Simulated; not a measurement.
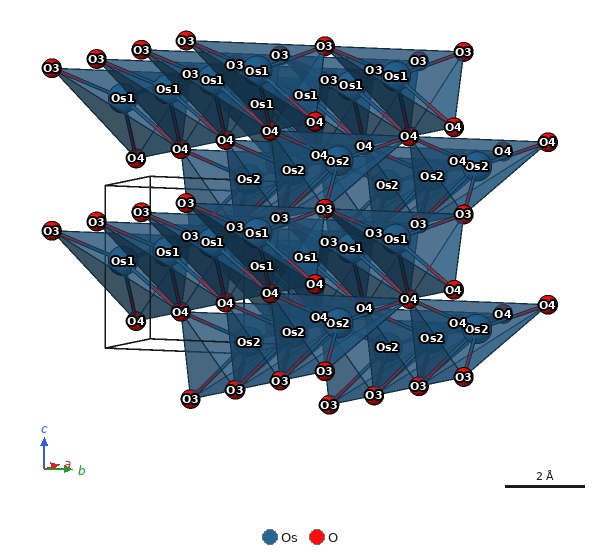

Fig. 1: The structure (polyhedral view of the cell of the calculation, repeated 3 × 2 × 2, seen at an oblique angle; polyhedra are completed across the faces of the cell; atoms are numbered from 1 in the order of the input).

# Two runs on OsO

System: OsO (4 atoms in the cell).
Method of run A: DFT PBE, scalar-relativistic, plane waves, PAW, spin-polarised.

The structure was made by swapping elements on the sites of another compound; it need not be a known phase. Text and figures count atoms from 1; the logs count them from 0 in places.

Input, run A:
```yaml
crystal:
  lattice:
    - [2.7906716261, 0.0, 0.0]
    - [0.0, 3.8593190224, 0.0]
    - [0.0, 0.0, 4.1460951024]
  atoms:
    - { symbol: Os, position: [0.0, 0.1270907359, 0.5416544418], spin: 1.0 }
    - { symbol: Os, position: [0.5, 0.8729092641, 0.0416544418], spin: 1.0 }
    - { symbol: O, position: [0.0, 0.6155015652, 0.7083543995] }
    - { symbol: O, position: [0.5, 0.3844984348, 0.2083543995] }
basis:
  ecutwfc: 420
kpoints:
  mp_grid: { grid: [6, 6, 4] }
hamiltonian:
  xc: pbe
scf:
  occupations: { method: gaussian, width: 0.1 }
  lower_state_search: "off"
output:
  forces: true
  stress: true
  eigenvalues: true
  populations: true
magnetization:
  spin_polarized: true
```

Launched with:
```bash
dft run input.yaml --threads 1 --pin off --max-ram 2560MiB --backend cpu --events-out ev --progress --plain --runs-dir out
```

Hardware: 1 thread of Arm Neoverse V1, 24 GiB of memory available, shared host.

Output, shortened to warnings, some set-up lines, iterations and results (run A):
```
WARN: the starting moments were not kept: the SCF closed with an absolute magnetisation of 1.2e-5 μB, where they sum to 2 μB in size (2 sites). That is at most 0.1 of that sum. Measured as dr2_m measures the in/out step, that magnetisation stands 2.7e-11 eV from none, at or under the dr2_threshold of 1.0e-7 eV: it is no larger than a step whose dr2_m would equal this threshold. The system may …
Basis set: ecut = 420 eV, 885 PW (Γ), exchange–correlation on 40×54×60 points (8 copies of the dense FFT grid, shifted against one another)
Symmetry: 4 space group operations
k-points: 48 of 144 (time reversal used)
Initial density: superposition of atomic densities (chi_scale 0.1, normalization cell, long waves kept (reshape's long-wave potential 0.03 eV rms))
[...]
SCF iter   1: F=—  HF=-23901.092618 eV  |F-HF|=—  |Δ(HF+E_count)|=         —  Δρ=8.40e-2 (↑6.44e-2 ↓8.40e-2)  dr2=1.11e1  dr2_m=5.63e-1  M=0.506 μB ∫|m|=0.599 μB  β_m=0.30  …
SCF iter   2: F=—  HF=-23899.822567 eV  |F-HF|=—  |Δ(HF+E_count)|=    1.27e0  Δρ=4.20e-2 (↑3.50e-2 ↓4.20e-2)  dr2=2.34e0  dr2_m=2.74e-1  M=0.568 μB ∫|m|=0.588 μB  β_m=0.30  …
SCF iter   3: F=—  HF=-23899.527522 eV  |F-HF|=—  |Δ(HF+E_count)|=   2.95e-1  Δρ=2.76e-2 (↑2.60e-2 ↓2.76e-2)  dr2=9.61e-1  dr2_m=1.50e-1  M=0.529 μB ∫|m|=0.541 μB  β_m=0.30  …
SCF iter   4: F=—  HF=-23899.275122 eV  |F-HF|=—  |Δ(HF+E_count)|=   2.52e-1  Δρ=1.70e-2 (↑1.70e-2 ↓1.59e-2)  dr2=6.92e-2  dr2_m=8.14e-2  M=0.503 μB ∫|m|=0.512 μB  β_m=0.30  …
SCF iter   5: F=—  HF=-23899.279283 eV  |F-HF|=—  |Δ(HF+E_count)|=   4.16e-3  Δρ=1.21e-2 (↑1.14e-2 ↓1.21e-2)  dr2=2.70e-2  dr2_m=4.87e-2  M=0.450 μB ∫|m|=0.458 μB  β_m=0.30  …
[... 7 lines ...]
SCF iter  13: F=-23899.301714 eV  HF=-23899.301714 eV  |F-HF|=3.31e-8  |Δ(HF+E_count)|=   4.17e-6  Δρ=1.27e-5 (↑1.27e-5 ↓1.18e-5)  dr2=8.32e-8  dr2_m=4.36e-8  M=-0.001 μB …
SCF iter  14: F=-23899.301714 eV  HF=-23899.301714 eV  |F-HF|=2.49e-9  |Δ(HF+E_count)|=   9.12e-8  Δρ=1.94e-6 (↑1.88e-6 ↓1.94e-6)  dr2=9.83e-9  dr2_m=2.81e-10  M=0.000 μB …
SCF iter  15: F=-23899.301714 eV  HF=-23899.301714 eV  |F-HF|=3.38e-10  |Δ(HF+E_count)|=   1.28e-9  Δρ=8.81e-7 (↑8.81e-7 ↓6.36e-7)  dr2=9.31e-10  dr2_m=1.07e-10  M=0.000 μB …
SCF iter  16: F=-23899.301714 eV  HF=-23899.301714 eV  |F-HF|=7.28e-12  |Δ(HF+E_count)|=  2.69e-10  Δρ=1.62e-7 (↑1.62e-7 ↓1.29e-7)  dr2=1.83e-11  dr2_m=5.31e-12  M=0.000 μB …
SCF 1 converged in 16 iterations: F = -23899.301714 eV  dr2 = 1.83e-11
SCF converged after 16 iterations
Magnetization: 0.0000 μB (22.0000 up, 22.0000 down)
Absolute magnetization: 0.0000 μB (∫|ρ↑−ρ↓|, with the PAW one-centre terms)
Spin contamination: 0.0000 ħ² per cell (⟨S²⟩ above its minimum at these occupations)
Per-site moments (μB) at R_I (Å): [(3.732683571752116e-6, 0.8281564823368379), (3.7326835715730128e-6, 0.828156482336838), (3.285459827486905e-7, 0.8281564823368379), (3.285459827663309e-7, 0.828156482336838)]
Free energy (F): -23899.301714 eV
Harris-Foulkes:  -23899.301714 eV  (|F-HF|=7.28e-12)
Internal energy: -23899.278285 eV  (E = F + TS)
E sigma→0 (E₀):  -23899.290000 eV
Entropy (-TS):   -0.023430 eV (-5.857 meV/atom)
Fermi energy:    19.525256 eV
--- Per-component energies (eV) ---
  E_band       = -256.502161
  E_kinetic    = 1473.698632
  E_local      = -2552.479488  (includes V_loc(G=0)·N_el)
  E_nonlocal   = 91.861482
  E_hartree    = 986.056096
  E_xc         = -678.063523
  E_vxc        = -752.624768  (∫ρ·V_xc dr)
  E_paw        = -18338.704123  (= ΣΔE_a)
  E_vpaw       = -489.075025  (= ΣTr[D̂ρ^β])
  E_aug_tail   = 0.004682  (compensation charges beyond the density's cutoff)
  E_ewald      = -4881.652042
  E_smearing   = -0.023430  (= −TS)
  E_closure    = 0.000000  (closes the sum)
  Σ components = -23899.301714   (vs F -23899.301714, Δ=0.00e0)
--- Forces (eV/Å), atoms counted from 1 ---
  atom   1  Os    -0.00000000     0.12079311    -0.00090894
  atom   2  Os     0.00000000    -0.12079311    -0.00090894
  atom   3  O      0.00000000     0.11289812     0.00090926
  atom   4  O      0.00000000    -0.11289812     0.00090926
  max |Σ_I F_I| component: 6.43e-7 eV/Å
--- Stress (GPa, compression-positive) ---
        1.598275       0.000000       0.000000
        0.000000       0.341000      -0.000000
        0.000000      -0.000000      -0.829852
  P = ⅓ Tr σ = 0.3698 GPa (3.698 kbar)
--- Löwdin populations: 4 sites ---
  site symbol       q [e]    m [muB]
     0     Os     15.1999     0.0000
     1     Os     15.1999     0.0000
     2      O      6.6542     0.0000
     3      O      6.6542     0.0000
  spilling = 0.006633 (of n_electrons = 44.000000)
```

For run B the input was changed thus:
```diff
-    - { symbol: Os, position: [0.0, 0.1270907359, 0.5416544418], spin: 1.0 }
-    - { symbol: Os, position: [0.5, 0.8729092641, 0.0416544418], spin: 1.0 }
+    - { symbol: Os, position: [0.0, 0.1270907359, 0.5416544418] }
+    - { symbol: Os, position: [0.5, 0.8729092641, 0.0416544418] }
-  populations: true
-magnetization:
-  spin_polarized: true
```

Predict how the results change.

The energy is the same within 0.01 meV per atom. The SCF takes 7 iterations against 16. On the same kind of shared host run B took about 0.2 times as long. The two runs start from different initial densities, which also moves the count.

Output, shortened to warnings, some set-up lines, iterations and results (run B):
```
Basis set: ecut = 420 eV, 885 PW (Γ), exchange–correlation on 40×54×60 points (8 copies of the dense FFT grid, shifted against one another)
Symmetry: 4 space group operations
k-points: 48 of 144 (time reversal used)
Initial density: superposition of atomic densities (neutral atoms: chi_scale 0, normalization atom), corrected by the library's trained network
[...]
SCF iter   1: F=—  HF=-23899.311853 eV  |F-HF|=—  |Δ(HF+E_count)|=         —  Δρ=1.43e-2  dr2=7.82e-2  ethr=1.77e-3  ⟨swp⟩=5.7  Hψ=5071  notcnv=0
SCF iter   2: F=—  HF=-23899.305966 eV  |F-HF|=—  |Δ(HF+E_count)|=   5.89e-3  Δρ=8.03e-3  dr2=2.93e-2  ethr=1.78e-4  ⟨swp⟩=1.0  Hψ=1680  notcnv=0
SCF iter   3: F=—  HF=-23899.301944 eV  |F-HF|=—  |Δ(HF+E_count)|=   4.02e-3  Δρ=1.31e-3  dr2=1.11e-3  ethr=6.67e-5  ⟨swp⟩=2.5  Hψ=1797  notcnv=0
SCF iter   4: F=—  HF=-23899.301692 eV  |F-HF|=—  |Δ(HF+E_count)|=   2.52e-4  Δρ=3.31e-4  dr2=6.42e-5  ethr=2.53e-6  ⟨swp⟩=2.1  Hψ=1809  notcnv=0
SCF iter   5: F=—  HF=-23899.301713 eV  |F-HF|=—  |Δ(HF+E_count)|=   2.04e-5  Δρ=9.37e-5  dr2=3.51e-6  ethr=1.46e-7  ⟨swp⟩=2.1  Hψ=1868  notcnv=0
SCF iter   6: F=—  HF=-23899.301714 eV  |F-HF|=—  |Δ(HF+E_count)|=   1.69e-6  Δρ=2.49e-5  dr2=2.28e-7  ethr=7.98e-9  ⟨swp⟩=2.0  Hψ=1911  notcnv=0
SCF iter   7: F=-23899.301714 eV  HF=-23899.301714 eV  |F-HF|=3.63e-9  |Δ(HF+E_count)|=   1.60e-7  Δρ=6.02e-6  dr2=1.41e-8  ethr=2.27e-10  ⟨swp⟩=5.9  Hψ=4828  notcnv=0
SCF 1 converged in 7 iterations: F = -23899.301714 eV  dr2 = 1.41e-8
SCF converged after 7 iterations
Free energy (F): -23899.301714 eV
Harris-Foulkes:  -23899.301714 eV  (|F-HF|=3.63e-9)
Internal energy: -23899.278285 eV  (E = F + TS)
E sigma→0 (E₀):  -23899.290000 eV
Entropy (-TS):   -0.023430 eV (-5.857 meV/atom)
Fermi energy:    19.525298 eV
--- Per-component energies (eV) ---
  E_band       = -256.500253
  E_kinetic    = 1473.697992
  E_local      = -2552.477791  (includes V_loc(G=0)·N_el)
  E_nonlocal   = 91.861183
  E_hartree    = 986.055066
  E_xc         = -678.063458
  E_vxc        = -752.624692  (∫ρ·V_xc dr)
  E_paw        = -18338.703916  (= ΣΔE_a)
  E_vpaw       = -489.074808  (= ΣTr[D̂ρ^β])
  E_aug_tail   = 0.004682  (compensation charges beyond the density's cutoff)
  E_ewald      = -4881.652042
  E_smearing   = -0.023430  (= −TS)
  E_closure    = -0.000000  (closes the sum)
  Σ components = -23899.301714   (vs F -23899.301714, Δ=0.00e0)
--- Forces (eV/Å), atoms counted from 1 ---
  atom   1  Os    -0.00000000     0.12080162    -0.00088863
  atom   2  Os     0.00000000    -0.12080162    -0.00088863
  atom   3  O      0.00000000     0.11289143     0.00091465
  atom   4  O     -0.00000000    -0.11289143     0.00091465
  max |Σ_I F_I| component: 5.20e-5 eV/Å
--- Stress (GPa, compression-positive) ---
        1.598194       0.000000       0.000000
        0.000000       0.341211      -0.000000
        0.000000      -0.000000      -0.829700
  P = ⅓ Tr σ = 0.3699 GPa (3.699 kbar)
```

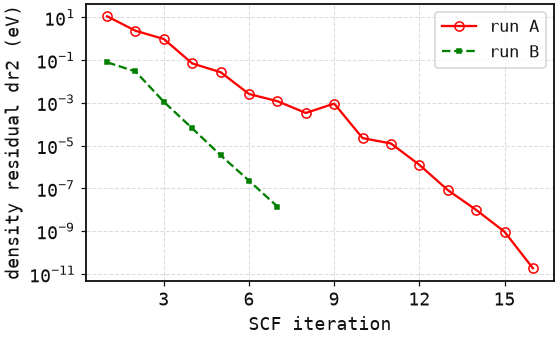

Fig. 2: Convergence of the two runs: density residual dr2 against the SCF iteration. Run A takes 16 iterations in all, and run B takes 7.

The two runs side by side:

| quantity | run A | run B |
| --- | --- | --- |
| outcome | converged | converged |
| free energy per atom (eV) | −5974.8254 | −5974.8254 |
| energy per atom, smearing taken to zero (eV) | −5974.8225 | −5974.8225 |
| gap on the mesh (eV) | 0.00 | 0.00 |
| net moment of the cell (μB) | 0.00 | – |
| absolute moment of the cell (μB) | 0.00 | – |
| pressure (GPa) | 0.37 | 0.37 |
| largest force (eV/Å) | 0.121 | 0.121 |
| SCF iterations | 16 | 7 |
| irreducible k-points | 48 | 48 |
| plane waves at Γ | 885 | 885 |
| wall time (shared host) | 25 s | 5.2 s |

For both runs: Spin–orbit coupling is left out, which matters for Os. For run A: Warnings: some starting moments were not kept.
